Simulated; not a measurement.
Run report: SnGe₂O₃, single-point calculation

SnGe₂O₃ (6 atoms in the cell), computed with DFT, r2SCAN+rVV10, plane waves, PAW, no spin polarisation.

The structure was built on a prototype by a generator; it need not be a known phase. The geometry comes from this level: r2scan-rvv10. Figures and captions count atoms from 1; the log counts them from 0 in places.

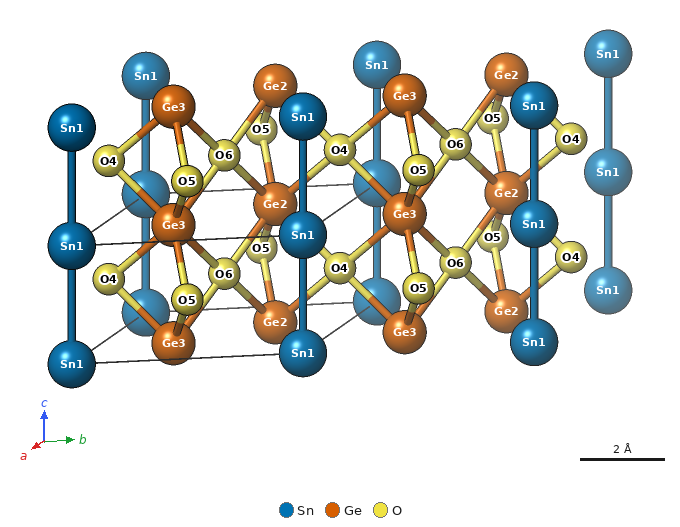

**Figure 1.** The input geometry (ball-and-stick view of the cell of the calculation, repeated 1 × 2 × 2, seen slightly off an axis; atoms are numbered from 1 in the order of the input). An atom can appear more than once, as a periodic image.

Input file:
```yaml
crystal:
  lattice:
    - [5.6796173459, 0.0, 0.0]
    - [-2.8398086729, 4.9186929053, 0.0]
    - [0.0, 0.0, 2.9241058512]
  atoms:
    - { symbol: Sn, position: [0.0, 0.0, 0.0] }
    - { symbol: Ge, position: [0.3333333333, 0.6666666667, 0.0] }
    - { symbol: Ge, position: [0.6666666667, 0.3333333333, 0.0] }
    - { symbol: O, position: [0.5, 0.0, 0.5] }
    - { symbol: O, position: [0.0, 0.5, 0.5] }
    - { symbol: O, position: [0.5, 0.5, 0.5] }
kpoints:
  mp_grid: { grid: [6, 6, 10] }
  band_path:
    path:
      - [0.0, 0.0, 0.0]
      - [0.5, 0.0, 0.0]
      - [0.3333333333, 0.3333333333, 0.0]
      - [0.0, 0.0, 0.5]
      - [0.5, 0.0, 0.5]
      - [0.3333333333, 0.3333333333, 0.5]
    npoints: 1
hamiltonian:
  xc: r2scan
  dispersion: rvv10
scf:
  occupations: { method: fermi_dirac, width: 0.03 }
  n_extra_bands: 5
output:
  forces: true
  stress: true
  eigenvalues: true
```

Launched with:
```bash
dft run input.yaml --threads 2 --pin off --max-ram 2211MiB --backend cpu --events-out ev --progress --plain --runs-dir out
```

Output:
```
scf.n_extra_bands = 5 over 30 filled bands (N_el = 60.0): the run solves 35 bands
Engine: dft, x86_64-unknown-linux-gnu
Pseudopotentials: kind: paw
Pseudopotential: Sn, paw, valence charge 14, recommended cutoff 500 eV (meta_gga), Sn.paw
Pseudopotential: Ge, paw, valence charge 14, recommended cutoff 500 eV (meta_gga), Ge.paw
Pseudopotential: O, paw, valence charge 6, recommended cutoff 500 eV (meta_gga), O.paw
Functional definition: r2SCAN+rVV10
  parameter k0 = 0.174
  parameter k1 = 0.065
  parameter a1 = 4.9479
  exchange = r2scan_x(k0 = k0, k1 = k1, a1 = a1)
  correlation = r2scan_c + rvv10(11.95, 0.0093)
Crystal: 6 atoms, lattice volume = 81.689 Å³
Basis set: ecut = 500 eV, 2081 PW (Γ), exchange–correlation on 192×192×96 points (64 copies of the dense FFT grid, shifted against one another)
Bands: 35, of which v1, the nominal top of the filled ones, is band 30 counted from 1 (29 counted from 0)
Symmetry: 24 space group operations
Space group: P6/mmm (ITA 191), of the structure as read, at distance tolerance 4.3e-5 Å
k-points: 42 of 360
Non-local potential: Sn, projectors of the file, l = 0: 2, l = 1: 2, l = 2: 2, l = 3: 2
Non-local potential: Ge, projectors of the file, l = 0: 2, l = 1: 2, l = 2: 3, l = 3: 1
Non-local potential: O, projectors of the file, l = 0: 2, l = 1: 2, l = 2: 1
PAW form: soft (Blöchl's): semilocal exchange-correlation on the pseudo side does not see the compensation charge
rVV10 density: all electrons in the spheres
PAW frozen core: Sn, regenerated for the run's functional (the file was generated under x = pbe(κ = 0.804, μ = 0.2195149727645171), c = pbe(β = 0.06672455060314922))
PAW frozen core: Ge, regenerated for the run's functional (the file was generated under x = pbe(κ = 0.804, μ = 0.2195149727645171), c = pbe(β = 0.06672455060314922))
PAW frozen core: O, regenerated for the run's functional (the file was generated under x = pbe(κ = 0.804, μ = 0.2195149727645171), c = pbe(β = 0.06672455060314922))
PAW one-centre angular grid: Sn, 590 points (default); XC on 249 of its mesh's 2787 points in the sphere
PAW one-centre angular grid: Ge, 590 points (default); XC on 160 Gauss nodes
PAW one-centre angular grid: O, 302 points (default); XC on 160 Gauss nodes
Initial density: superposition of atomic densities (neutral atoms: chi_scale 0, normalization atom), corrected by the library's trained network
Initial wavefunctions: pseudopotential atomic-orbital guess
Functional: x = r2scan, c = r2scan + rvv10(b = 11.95, C = 0.0093); τ floored in thin density (d = 2e-4 eV/Å³)
SCF iter   1: F=—  HF=-16339.501279 eV  |F-HF|=—  |Δ(HF+E_count)|=         —  Δρ=1.26e-2  dr2=2.46e-1  dr2_τ=1.25e-1  ethr=1.77e-3  ⟨swp⟩=6.1  Hψ=5777  notcnv=0
preconditioner: auto → Kerker (q_TF=auto, 2.592 Å⁻¹)  [metal: Δε(μ)=0.046 eV  Ē_g=19.298 eV  σ=0.030 eV  W_gap=0.35  n_scr=32 (ndim 8)  ℏωp=31.8 eV  f_vac=0.000  D(μ)=2.59/eV (n_scr^D=14)]
SCF iter   2: F=—  HF=-16339.569581 eV  |F-HF|=—  |Δ(HF+E_count)|=   6.83e-2  Δρ=6.55e-3  dr2=5.93e-2  dr2_τ=2.49e-3  ethr=4.11e-4  ⟨swp⟩=3.0  Hψ=3254  notcnv=0  defer=16
SCF iter   3: F=—  HF=-16339.563011 eV  |F-HF|=—  |Δ(HF+E_count)|=   6.57e-3  Δρ=2.80e-3  dr2=1.27e-2  dr2_τ=2.04e-4  ethr=9.89e-5  ⟨swp⟩=2.0  Hψ=1647  notcnv=0  defer=16
SCF iter   4: F=—  HF=-16339.561019 eV  |F-HF|=—  |Δ(HF+E_count)|=   1.99e-3  Δρ=9.51e-4  dr2=1.19e-3  dr2_τ=1.07e-4  ethr=2.12e-5  ⟨swp⟩=2.5  Hψ=2491  notcnv=0  defer=16
SCF iter   5: F=—  HF=-16339.560910 eV  |F-HF|=—  |Δ(HF+E_count)|=   1.09e-4  Δρ=6.06e-4  dr2=2.43e-4  dr2_τ=1.15e-5  ethr=1.99e-6  ⟨swp⟩=2.0  Hψ=2642  notcnv=0  defer=16
SCF iter   6: F=—  HF=-16339.560941 eV  |F-HF|=—  |Δ(HF+E_count)|=   3.02e-5  Δρ=1.57e-4  dr2=2.60e-5  dr2_τ=1.63e-6  ethr=4.05e-7  ⟨swp⟩=2.0  Hψ=1955  notcnv=0  defer=16
SCF iter   7: F=—  HF=-16339.560943 eV  |F-HF|=—  |Δ(HF+E_count)|=   2.62e-6  Δρ=9.55e-5  dr2=8.86e-6  dr2_τ=5.55e-7  ethr=4.34e-8  ⟨swp⟩=2.0  Hψ=1970  notcnv=0  defer=16
SCF iter   8: F=—  HF=-16339.560942 eV  |F-HF|=—  |Δ(HF+E_count)|=   1.16e-6  Δρ=1.42e-5  dr2=2.16e-7  dr2_τ=1.51e-8  ethr=1.48e-8  ⟨swp⟩=2.0  Hψ=1832  notcnv=0  defer=16
SCF iter   9: F=-16339.560942 eV  HF=-16339.560942 eV  |F-HF|=4.36e-9  |Δ(HF+E_count)|=   4.30e-8  Δρ=4.91e-6  dr2=2.34e-8  dr2_τ=5.87e-10  ethr=1.67e-10  ⟨swp⟩=6.4  Hψ=5204  notcnv=0
SCF 1 converged in 9 iterations: F = -16339.560942 eV  dr2 = 2.34e-8
  greatest PAW one-centre occupation: 0.998 electrons in one spin orbital (limit 2), on the Ge atom at site 2 (counted from 0), in its partial waves of l = 2
```

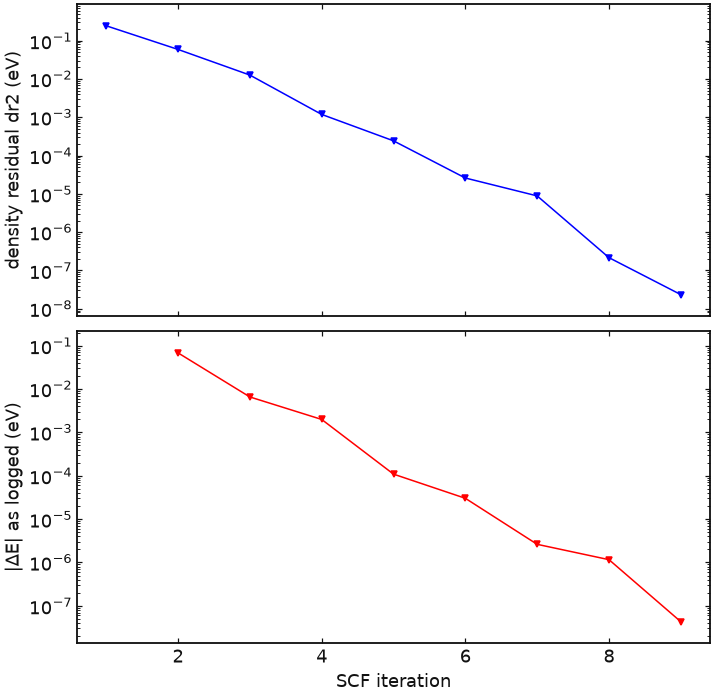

**Figure 2.** Convergence of the self-consistent field: density residual dr2 and size of the energy change against the SCF iteration. The residual falls at every step.

```
NSCF: frozen V_eff on 6 k-points
SCF converged after 9 iterations
Free energy (F): -16339.560942 eV
Harris-Foulkes:  -16339.560942 eV  (|F-HF|=4.36e-9)
Internal energy: -16339.551933 eV  (E = F + TS)
E sigma→0 (E₀):  -16339.556438 eV
Entropy (-TS):   -0.009009 eV (-1.501 meV/atom)
Fermi energy:    11.162262 eV
--- Per-component energies (eV) ---
  E_band       = -326.791536
  E_kinetic    = 929.989452
  E_local      = -6032.059983  (includes V_loc(G=0)·N_el)
  E_nonlocal   = 942.293135
  E_hartree    = 2727.923572
  E_xc         = -727.686388
  E_vxc        = -555.592011  (∫ρ·V_xc dr)
  E_paw        = -8693.691785  (= ΣΔE_a)
  E_vpaw       = -1102.073768  (= ΣTr[D̂ρ^β])
  E_aug_tail   = 0.002279  (compensation charges beyond the density's cutoff)
  E_vtau       = 34.800026  (kinetic-family band-sum trace: ∫τ·v_τ [+ j·A + Jᵃ·Aᵃ] dr)
  E_ewald      = -5484.790181
  E_core_change = -1.532034  (= ΣΔE_core)
  E_smearing   = -0.009009  (= −TS)
  E_closure    = -0.000000  (closes the sum)
  Σ components = -16339.560942   (vs F -16339.560942, Δ=0.00e0)
--- Forces (eV/Å), atoms counted from 1 ---
  atom   1  Sn     0.00000000    -0.00000000    -0.00000000
  atom   2  Ge    -0.00000000     0.00000000     0.00000000
  atom   3  Ge     0.00000000     0.00000000    -0.00000000
  atom   4  O     -0.00000000     0.00000000     0.00000000
  atom   5  O      0.00000000    -0.00000000    -0.00000000
  atom   6  O     -0.00000000     0.00000000     0.00000000
  max |Σ_I F_I| component: 2.31e-17 eV/Å
--- Stress (GPa, compression-positive) ---
       -0.409738       0.000000      -0.000000
        0.000000      -0.409738      -0.000000
       -0.000000      -0.000000       0.393405
  P = ⅓ Tr σ = -0.1420 GPa (-1.420 kbar)
--- Band table (eV; the first three rows and the last of 42) ---
  k-point 0: bands = ["-14.8325", "-14.8152", "-14.7875", "-14.7875", "-14.7473", "-14.7473", "-14.7446", "-14.7446", "-14.7262", "-14.7262", "-12.2161", "-12.1116", "-12.1116", "-11.8576", "-11.8576", "-10.2543", "-8.7838", "-8.7838", "-0.2891", "1.9523", "4.1634", "4.1634", "6.1656", "6.5331", "7.3902", "7.3902", "7.8269", "7.8269", "8.1985", "12.5246", "12.5246", "12.7887", "12.7887", "13.3267", "18.0318"]
  k-point 1: bands = ["-14.8211", "-14.8039", "-14.7906", "-14.7906", "-14.7509", "-14.7509", "-14.7466", "-14.7466", "-14.7316", "-14.7316", "-12.1673", "-12.1090", "-12.1090", "-11.8757", "-11.8757", "-10.1743", "-8.7229", "-8.7229", "-0.1302", "2.0168", "4.3087", "4.3087", "4.8718", "7.2973", "7.2973", "7.4550", "7.4550", "7.8781", "8.2333", "12.3419", "12.4728", "12.4728", "13.3302", "13.3302", "17.8111"]
  k-point 2: bands = ["-14.8061", "-14.8061", "-14.7917", "-14.7743", "-14.7596", "-14.7596", "-14.7472", "-14.7472", "-14.7431", "-14.7431", "-12.1021", "-12.1021", "-12.0386", "-11.9227", "-11.9227", "-9.9525", "-8.5593", "-8.5593", "0.3424", "1.8961", "3.9868", "4.7261", "4.7261", "6.2100", "6.2100", "7.6287", "7.6287", "8.3259", "9.3140", "10.3613", "12.2317", "12.2317", "14.4816", "14.4816", "15.0438"]
  k-point 41: bands = ["-14.8702", "-14.8273", "-14.8273", "-14.7804", "-14.7683", "-14.7515", "-14.7515", "-14.7291", "-14.7039", "-14.7039", "-12.0836", "-12.0836", "-12.0472", "-12.0472", "-11.6948", "-8.7095", "-8.7095", "-8.1008", "1.3304", "1.3304", "3.5273", "4.6091", "4.6091", "5.8368", "6.4785", "7.4512", "7.7275", "7.7275", "9.4690", "9.4690", "9.6558", "12.7429", "12.7429", "15.1937", "16.9591"]
```

File bands.tsv:
```
# k_distance	band_0	band_1	band_2	band_3	band_4	band_5	band_6	band_7	band_8	band_9	band_10	band_11	band_12	band_13	band_14	band_15	band_16	band_17	band_18	band_19	band_20	band_21	band_22	band_23	band_24	band_25	band_26	band_27	band_28	band_29	band_30	band_31	band_32	band_33	band_34
# fermi_ev = 11.162262
# lock_threshold_ev = 1e-6
# [0, 0, 0] at k_distance = 0.000000
# [0.5, 0, 0] at k_distance = 0.638705
# [0.3333333333, 0.3333333333, 0] at k_distance = 1.007461
# [0, 0, 0.5] at k_distance = 2.310616
# [0.5, 0, 0.5] at k_distance = 2.949320
# [0.3333333333, 0.3333333333, 0.5] at k_distance = 3.318077
# levels_relative_to = fermi_ev
# free_energy_ev = -16339.560942
# largest_residual_norms_ev = 2.576e-4 2.991e-4 2.619e-4 2.645e-4 2.283e-4 2.597e-4 2.386e-4 2.638e-4 2.397e-4 2.828e-4 5.979e-4 5.429e-4 4.926e-4 5.477e-4 6.209e-4 2.568e-4 3.214e-4 4.015e-4 1.461e-3 1.162e-3 1.230e-3 1.573e-3 1.245e-3 2.072e-3 1.434e-3 1.821e-3 2.502e-3 1.316e-3 1.585e-3 1.883e-3 1.091e-3 1.152e-3 1.381e-3 1.417e-3 2.157e-3
0.000000	-25.994745	-25.977439	-25.949784	-25.949784	-25.909584	-25.909584	-25.906871	-25.906871	-25.888454	-25.888454	-23.378347	-23.273895	-23.273895	-23.019907	-23.019907	-21.416584	-19.946037	-19.946037	-11.451327	-9.209961	-6.998815	-6.998815	-4.996711	-4.629166	-3.772074	-3.772074	-3.335357	-3.335357	-2.963728	1.362313	1.362313	1.626424	1.626424	2.164474	6.869529
0.638705	-25.988867	-25.983304	-25.957022	-25.945360	-25.916248	-25.907447	-25.901984	-25.901299	-25.894082	-25.887916	-23.376532	-23.272789	-23.266390	-23.020083	-23.019927	-20.985942	-20.521531	-19.973179	-10.166362	-9.777608	-8.550820	-5.534142	-5.473110	-4.235183	-3.825158	-3.784847	-3.336544	-3.257579	-2.820941	-0.123420	0.393464	0.507581	4.630053	4.925040	5.342476
1.007461	-25.986084	-25.986084	-25.961000	-25.931126	-25.931126	-25.907686	-25.897706	-25.897706	-25.897580	-25.887629	-23.376279	-23.269097	-23.269097	-23.020017	-23.020017	-20.757603	-20.757603	-19.986962	-9.890949	-9.374129	-9.374129	-5.027093	-4.920411	-4.920411	-4.032664	-4.032664	-3.653968	-3.343458	-1.443191	-1.443191	0.989343	0.989343	3.043283	5.687507	5.728313
2.310616	-26.029637	-26.029637	-25.945211	-25.945211	-25.920864	-25.920864	-25.901141	-25.901141	-25.878163	-25.859356	-23.246989	-23.246989	-23.205707	-23.205707	-22.858270	-20.421952	-19.256397	-19.256397	-11.186087	-8.476856	-7.020510	-7.020510	-5.647084	-4.830760	-4.830760	-4.329674	-3.197753	-3.044461	-3.044461	-2.581687	-0.631811	-0.631811	2.326598	2.427213	6.125321
2.949320	-26.031707	-26.005088	-25.973472	-25.943472	-25.927115	-25.922870	-25.904263	-25.895001	-25.868604	-25.863977	-23.246549	-23.245454	-23.211307	-23.206807	-22.857170	-20.054425	-19.687873	-19.256356	-10.294375	-9.397531	-7.263005	-7.194585	-5.749453	-5.238224	-5.202755	-4.011641	-3.778068	-2.831776	-2.441533	-1.632077	-0.519768	0.874067	2.566956	3.159699	4.731952
3.318077	-26.032493	-25.989540	-25.989540	-25.942656	-25.930611	-25.913809	-25.913809	-25.891336	-25.866124	-25.866124	-23.245879	-23.245879	-23.209424	-23.209424	-22.857036	-19.871729	-19.871729	-19.263112	-9.831828	-9.831828	-7.634962	-6.553128	-6.553128	-5.325449	-4.683742	-3.711101	-3.434767	-3.434767	-1.693290	-1.693290	-1.506512	1.580623	1.580623	4.031391	5.796864
```

Results in brief:

```csv
quantity,value
outcome,converged
space group (tolerance 0.01 Å),P6/mmm (191)
electrons treated,60
free energy,−16339.5609 eV
Fermi energy,11.162 eV
band gap,none (metallic)
pressure,−0.14 GPa
largest force (length of the vector),under 0.001 eV/Å
hardware,"2 threads of Intel Xeon (Sapphire Rapids), 32 GiB of memory available, shared host"
wall time,9.4 s (CPU time 18 s)
peak memory,0.77 GiB
```
